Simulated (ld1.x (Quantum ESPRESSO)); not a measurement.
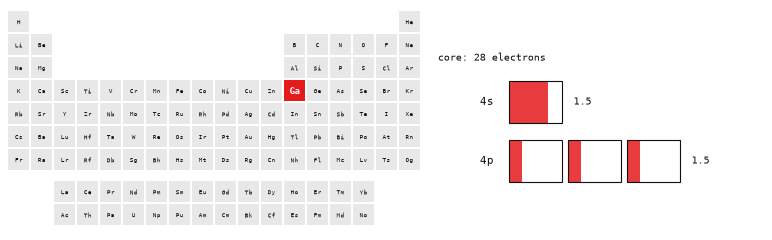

Left, the place of gallium in the periodic table; right, the valence shells of the reference configuration: a box for each of the 2l + 1 orbitals, shaded by the share of the shell that is filled, with the electron count at the right.

Ga: pseudopotential generation (part 1 of 2)

System: gallium (Ga, Z = 31), core [Ar] 3d10, reference valence 4s1.5 4p1.5, valence charge 3.
Method: TM potential, LDA (PZ), scalar-relativistic, made with ld1.x (Quantum ESPRESSO) 7.5.

**Input file**
```
 &input
   title='Ga', zed=31., rel=1, dft='PZ', iswitch=3,
   config='[Ar] 3d10 4s1.5 4p1.5',
   nld=2, rlderiv=1.80, eminld=-3.0, emaxld=5.0, deld=0.02
 /
 &inputp
   pseudotype=2, tm=.true., lloc=1,
   nlcc=.true., new_core_ps=.true., rcore=0.85,
   file_pseudopw='Ga.UPF', file_wfcaegen='ae.wfc', file_wfcncgen='nc.wfc', file_beta='beta', file_chi='chi'
 /
2
4S  1  0   1.50   0.00  1.40  1.40  0.0
4P  2  1   1.50   0.00  1.65  1.65  0.0
 &test
   configts(1)='4s1.5 4p1.5'
 /
```

**Input of the test run**
```
 &input
   title='Ga', zed=31., rel=1, dft='PZ', iswitch=2,
   config='[Ar] 3d10 4s1.5 4p1.5'
 /
 &test
   file_pseudo='Ga.UPF', nconf=10,
   configts(1)='4s1.5 4p1.5',
   configts(2)='4s2 4p1',
   configts(3)='4s2 4p0',
   configts(4)='4s1 4p0',
   configts(5)='4s2 4p0.5',
   configts(6)='4s2 4p1.3',
   configts(7)='4s1 4p1',
   configts(8)='4s1 4p2',
   configts(9)='4s1.5 4p1.5', lsdts(9)=1,
   configts(10)='4s2 4p1', lsdts(10)=1
 /
```

Hardware: 1 CPU thread, shared host.

Run as:
```bash
ld1.x < Ga.in > Ga.out
```

**Log**
```
     Program LD1 v.7.5
     --------------------------- All-electron run ----------------------------

     Ga
     scalar relativistic calculation

     atomic number is 31.00
     dft =PZ   lsd =0 sic =0 latt =0  beta=0.20 tr2=1.0E-14
     Exchange-correlation= PZ
                           (   1   1   0   0   0   0   0)
     mesh =1205 r(mesh) = 101.09016 a.u. xmin = -7.00 dx = 0.01250
     1 Ry =  13.60569312 eV, c = 137.03599908

     n l     nl                  e(Ry)          e(Ha)          e(eV)
     1 0     1S 1( 2.00)      -750.5452      -375.2726    -10211.6881
     2 0     2S 1( 2.00)       -92.6831       -46.3415     -1261.0177
     2 1     2P 1( 6.00)       -80.7874       -40.3937     -1099.1687
     3 0     3S 1( 2.00)       -10.9085        -5.4543      -148.4182
     3 1     3P 1( 6.00)        -7.3235        -3.6617       -99.6408
     3 2     3D 1(10.00)        -1.4967        -0.7483       -20.3634
     4 0     4S 1( 1.50)        -0.7168        -0.3584        -9.7521
     4 1     4P 1( 1.50)        -0.2305        -0.1153        -3.1368

     final scf error:  7.0E-15 reached in  24 iterations

     Etot =   -3881.996589 Ry,   -1940.998295 Ha,  -52817.254299 eV

     Ekin =    3946.474701 Ry,    1973.237350 Ha,   53694.523699 eV
     Encl =   -9359.096448 Ry,   -4679.548224 Ha, -127336.994176 eV
     Eh   =    1675.761799 Ry,     837.880900 Ha,   22799.900787 eV
     Exc  =    -145.136642 Ry,     -72.568321 Ha,   -1974.684608 eV

     normalization and overlap integrals

     s(1S/1S) =  1.000000  <r> =   0.0487  <r2> =    0.0032  r(max) =   0.0319
     s(2S/2S) =  1.000000  <r> =   0.2182  <r2> =    0.0562  r(max) =   0.1833
     s(2P/2P) =  1.000000  <r> =   0.1909  <r2> =    0.0447  r(max) =   0.1464
     s(3S/3S) =  1.000000  <r> =   0.6531  <r2> =    0.4929  r(max) =   0.5647
     s(3P/3P) =  1.000000  <r> =   0.6799  <r2> =    0.5458  r(max) =   0.5647
     s(3D/3D) =  1.000000  <r> =   0.8092  <r2> =    0.8586  r(max) =   0.5305
     s(4S/4S) =  1.000000  <r> =   2.3028  <r2> =    6.1650  r(max) =   1.8748
     s(4P/4P) =  1.000000  <r> =   3.2681  <r2> =   12.8207  r(max) =   2.4683

     ------------------------ End of All-electron run ------------------------

     --------------------- Generating NC pseudopotential ---------------------

      Generating local pot.: lloc=1, matching radius rcloc =   1.6500

      Computing core charge for nlcc:

       r > 0.85 : true rho core
      Core charge pseudized with two Bessel functions
      Integrated core pseudo-charge :  20.46

      Wfc   4S  rcut= 1.406  Using Troullier-Martins method

     ------------------- End of pseudopotential generation -------------------

     --------------------------- All-electron run ----------------------------

     Ga
     scalar relativistic calculation

     atomic number is 31.00
     dft =PZ   lsd =0 sic =0 latt =0  beta=0.20 tr2=1.0E-14
     Exchange-correlation= PZ
                           (   1   1   0   0   0   0   0)
     mesh =1205 r(mesh) = 101.09016 a.u. xmin = -7.00 dx = 0.01250
     1 Ry =  13.60569312 eV, c = 137.03599908

     n l     nl                  e(Ry)          e(Ha)          e(eV)
     1 0     1S 1( 2.00)      -750.5452      -375.2726    -10211.6881
     2 0     2S 1( 2.00)       -92.6831       -46.3415     -1261.0177
     2 1     2P 1( 6.00)       -80.7874       -40.3937     -1099.1687
     3 0     3S 1( 2.00)       -10.9085        -5.4543      -148.4182
     3 1     3P 1( 6.00)        -7.3235        -3.6617       -99.6408
     3 2     3D 1(10.00)        -1.4967        -0.7483       -20.3634
     4 0     4S 1( 1.50)        -0.7168        -0.3584        -9.7521
     4 1     4P 1( 1.50)        -0.2305        -0.1153        -3.1368

     final scf error:  7.0E-15 reached in  24 iterations

     Etot =   -3881.996589 Ry,   -1940.998295 Ha,  -52817.254299 eV

     Ekin =    3946.474701 Ry,    1973.237350 Ha,   53694.523699 eV
     Encl =   -9359.096448 Ry,   -4679.548224 Ha, -127336.994176 eV
     Eh   =    1675.761799 Ry,     837.880900 Ha,   22799.900787 eV
     Exc  =    -145.136642 Ry,     -72.568321 Ha,   -1974.684608 eV

     normalization and overlap integrals

     s(1S/1S) =  1.000000  <r> =   0.0487  <r2> =    0.0032  r(max) =   0.0319
     s(2S/2S) =  1.000000  <r> =   0.2182  <r2> =    0.0562  r(max) =   0.1833
     s(2P/2P) =  1.000000  <r> =   0.1909  <r2> =    0.0447  r(max) =   0.1464
     s(3S/3S) =  1.000000  <r> =   0.6531  <r2> =    0.4929  r(max) =   0.5647
     s(3P/3P) =  1.000000  <r> =   0.6799  <r2> =    0.5458  r(max) =   0.5647
     s(3D/3D) =  1.000000  <r> =   0.8092  <r2> =    0.8586  r(max) =   0.5305
     s(4S/4S) =  1.000000  <r> =   2.3028  <r2> =    6.1650  r(max) =   1.8748
     s(4P/4P) =  1.000000  <r> =   3.2681  <r2> =   12.8207  r(max) =   2.4683

     ------------------------ End of All-electron run ------------------------

     Computing logarithmic derivative in   1.79460
     Computing logarithmic derivative in   1.79460
     Computing the partial wave expansion
     R is outside the sphere for l=    0 j= 0.00
       no projector for channel:   1

     ---------------------- Testing the pseudopotential ----------------------

     Ga
     scalar relativistic calculation

     atomic number is 31.00   valence charge is  3.00
     dft =PZ   lsd =0 sic =0 latt =0  beta=0.20 tr2=1.0E-14
     mesh =1205 r(mesh) = 101.09016 xmin = -7.00 dx = 0.01250

     n l     nl             e AE (Ry)        e PS (Ry)    De AE-PS (Ry)
     1 0     4S   1( 1.50)       -0.71677       -0.71676       -0.00000
     2 1     4P   1( 1.50)       -0.23055       -0.23054       -0.00000

     eps = 5.9E-15  iter = 10

     Etot =   -3881.996589 Ry,   -1940.998295 Ha,  -52817.254299 eV
     Etotps =   -57.941547 Ry,     -28.970773 Ha,    -788.334906 eV

     Ekin =       1.574917 Ry,       0.787458 Ha,      21.427834 eV
     Encl =      -6.899058 Ry,      -3.449529 Ha,     -93.866459 eV
     Ehrt =       2.954605 Ry,       1.477303 Ha,      40.199454 eV
     Ecxc =     -55.602576 Ry,     -27.801288 Ha,    -756.511592 eV
     (Ecc =     -53.798038 Ry,     -26.899019 Ha,    -731.959597 eV)
     Epseu=       0.030565 Ry,       0.015282 Ha,       0.415857 eV

     ---------------------- End of pseudopotential test ----------------------
```

**Output of the test run (extracts)**
```
     ---------------------- Testing the pseudopotential ----------------------

     Ga
     scalar relativistic calculation

     atomic number is 31.00   valence charge is  3.00
     dft =PZ   lsd =0 sic =0 latt =0  beta=0.20 tr2=1.0E-14
     mesh =1205 r(mesh) = 101.09016 xmin = -7.00 dx = 0.01250

     n l     nl             e AE (Ry)        e PS (Ry)    De AE-PS (Ry)
     1 0     4S   1( 1.50)       -0.71677       -0.71676       -0.00000
     2 1     4P   1( 1.50)       -0.23055       -0.23054       -0.00000

     eps = 9.9E-15  iter =  9

     Etot =   -3881.996589 Ry,   -1940.998295 Ha,  -52817.254298 eV
     Etotps =   -57.941547 Ry,     -28.970773 Ha,    -788.334906 eV

     Ekin =       1.574917 Ry,       0.787458 Ha,      21.427834 eV
     Encl =      -6.899057 Ry,      -3.449529 Ha,     -93.866459 eV
     Ehrt =       2.954605 Ry,       1.477303 Ha,      40.199453 eV
     Ecxc =     -55.602576 Ry,     -27.801288 Ha,    -756.511591 eV
     (Ecc =     -53.798038 Ry,     -26.899019 Ha,    -731.959597 eV)
     Epseu=       0.030565 Ry,       0.015282 Ha,       0.415857 eV

     ---------------------- End of pseudopotential test ----------------------

     ---------------------- Testing the pseudopotential ----------------------

     Ga
     scalar relativistic calculation

     atomic number is 31.00   valence charge is  3.00
     dft =PZ   lsd =0 sic =0 latt =0  beta=0.20 tr2=1.0E-14
     mesh =1205 r(mesh) = 101.09016 xmin = -7.00 dx = 0.01250

     n l     nl             e AE (Ry)        e PS (Ry)    De AE-PS (Ry)
     1 0     4S   1( 2.00)       -0.67431       -0.67268       -0.00163
     2 1     4P   1( 1.00)       -0.20125       -0.20087       -0.00038

     eps = 9.9E-15  iter =  8

     Etot =   -3882.236433 Ry,   -1941.118217 Ha,  -52820.517539 eV
     Etotps =   -58.181105 Ry,     -29.090552 Ha,    -791.594254 eV
     dEtot_ae =      -0.239844 Ry
     dEtot_ps =      -0.239558 Ry,   Delta E=      -0.000286 Ry

     Ekin =       1.469147 Ry,       0.734574 Ha,      19.988770 eV
     Encl =      -7.063230 Ry,      -3.531615 Ha,     -96.100140 eV
     Ehrt =       3.071822 Ry,       1.535911 Ha,      41.794266 eV
     Ecxc =     -55.697459 Ry,     -27.848730 Ha,    -757.802535 eV
     (Ecc =     -53.798038 Ry,     -26.899019 Ha,    -731.959597 eV)
     Epseu=       0.038615 Ry,       0.019308 Ha,       0.525386 eV

     ---------------------- End of pseudopotential test ----------------------

     ---------------------- Testing the pseudopotential ----------------------

     Ga
     scalar relativistic calculation

     atomic number is 31.00   valence charge is  3.00
     dft =PZ   lsd =0 sic =0 latt =0  beta=0.20 tr2=1.0E-14
     mesh =1205 r(mesh) = 101.09016 xmin = -7.00 dx = 0.01250

     n l     nl             e AE (Ry)        e PS (Ry)    De AE-PS (Ry)
     1 0     4S   1( 2.00)       -1.22440       -1.22591        0.00151
     2 1     4P   1( 0.00)       -0.68392       -0.68508        0.00116

     eps = 8.6E-16  iter =  4

     Etot =   -3881.803644 Ry,   -1940.901822 Ha,  -52814.629149 eV
     Etotps =   -57.748287 Ry,     -28.874143 Ha,    -785.705465 eV
     dEtot_ae =       0.192945 Ry
     dEtot_ps =       0.193260 Ry,   Delta E=      -0.000315 Ry

     Ekin =       1.061361 Ry,       0.530681 Ha,      14.440552 eV
     Encl =      -5.193191 Ry,      -2.596595 Ha,     -70.656961 eV
     Ehrt =       1.635105 Ry,       0.817553 Ha,      22.246739 eV
     Ecxc =     -55.296582 Ry,     -27.648291 Ha,    -752.348324 eV
     (Ecc =     -53.798038 Ry,     -26.899019 Ha,    -731.959597 eV)
     Epseu=       0.045020 Ry,       0.022510 Ha,       0.612528 eV

     ---------------------- End of pseudopotential test ----------------------

     ---------------------- Testing the pseudopotential ----------------------

     Ga
     scalar relativistic calculation

     atomic number is 31.00   valence charge is  3.00
     dft =PZ   lsd =0 sic =0 latt =0  beta=0.20 tr2=1.0E-14
     mesh =1205 r(mesh) = 101.09016 xmin = -7.00 dx = 0.01250

     n l     nl             e AE (Ry)        e PS (Ry)    De AE-PS (Ry)
     1 0     4S   1( 1.00)       -1.94604       -1.96599        0.01995  !
     2 1     4P   1( 0.00)       -1.32582       -1.34092        0.01510  !

     eps = 5.4E-15  iter =  4

     Etot =   -3880.223214 Ry,   -1940.111607 Ha,  -52793.126303 eV
     Etotps =   -56.158124 Ry,     -28.079062 Ha,    -764.070197 eV
     dEtot_ae =       1.773375 Ry
     dEtot_ps =       1.783423 Ry,   Delta E=      -0.010048 Ry

     Ekin =       0.628589 Ry,       0.314295 Ha,       8.552393 eV
     Encl =      -2.673799 Ry,      -1.336899 Ha,     -36.378884 eV
     Ehrt =       0.437475 Ry,       0.218738 Ha,       5.952152 eV
     Ecxc =     -54.580079 Ry,     -27.290040 Ha,    -742.599807 eV
     (Ecc =     -53.798038 Ry,     -26.899019 Ha,    -731.959597 eV)
     Epseu=       0.029690 Ry,       0.014845 Ha,       0.403949 eV

     ---------------------- End of pseudopotential test ----------------------

     ---------------------- Testing the pseudopotential ----------------------

     Ga
     scalar relativistic calculation

     atomic number is 31.00   valence charge is  3.00
     dft =PZ   lsd =0 sic =0 latt =0  beta=0.20 tr2=1.0E-14
     mesh =1205 r(mesh) = 101.09016 xmin = -7.00 dx = 0.01250

     n l     nl             e AE (Ry)        e PS (Ry)    De AE-PS (Ry)
     1 0     4S   1( 2.00)       -0.93361       -0.93271       -0.00089
     2 1     4P   1( 0.50)       -0.42800       -0.42777       -0.00023

     eps = 8.3E-15  iter =  6

     Etot =   -3882.080586 Ry,   -1941.040293 Ha,  -52818.397136 eV
     Etotps =   -58.025427 Ry,     -29.012713 Ha,    -789.476151 eV
     dEtot_ae =      -0.083997 Ry
     dEtot_ps =      -0.083880 Ry,   Delta E=      -0.000117 Ry

     Ekin =       1.307042 Ry,       0.653521 Ha,      17.783216 eV
     Encl =      -6.194404 Ry,      -3.097202 Ha,     -84.279159 eV
     Ehrt =       2.335167 Ry,       1.167584 Ha,      31.771572 eV
     Ecxc =     -55.514512 Ry,     -27.757256 Ha,    -755.313412 eV
     (Ecc =     -53.798038 Ry,     -26.899019 Ha,    -731.959597 eV)
     Epseu=       0.041279 Ry,       0.020640 Ha,       0.561633 eV

     ---------------------- End of pseudopotential test ----------------------

     ---------------------- Testing the pseudopotential ----------------------

     Ga
     scalar relativistic calculation

     atomic number is 31.00   valence charge is  3.00
     dft =PZ   lsd =0 sic =0 latt =0  beta=0.20 tr2=1.0E-14
     mesh =1205 r(mesh) = 101.09016 xmin = -7.00 dx = 0.01250

     n l     nl             e AE (Ry)        e PS (Ry)    De AE-PS (Ry)
     1 0     4S   1( 2.00)       -0.54028       -0.53869       -0.00159
     2 1     4P   1( 1.30)       -0.08481       -0.08461       -0.00020

     eps = 2.3E-15  iter =  7

     Etot =   -3882.278890 Ry,   -1941.139445 Ha,  -52821.095197 eV
     Etotps =   -58.223476 Ry,     -29.111738 Ha,    -792.170749 eV
     dEtot_ae =      -0.282301 Ry
     dEtot_ps =      -0.281929 Ry,   Delta E=      -0.000372 Ry

     Ekin =       1.525381 Ry,       0.762691 Ha,      20.753866 eV
     Encl =      -7.499418 Ry,      -3.749709 Ha,    -102.034782 eV
     Ehrt =       3.498034 Ry,       1.749017 Ha,      47.593184 eV
     Ecxc =     -55.785042 Ry,     -27.892521 Ha,    -758.994161 eV
     (Ecc =     -53.798038 Ry,     -26.899019 Ha,    -731.959597 eV)
     Epseu=       0.037568 Ry,       0.018784 Ha,       0.511143 eV

     ---------------------- End of pseudopotential test ----------------------
```

(Continued in part 2.) Outcome of the run: generated.

Time and hardware: the run behind this took 1.4 s on one thread (processor not recorded).
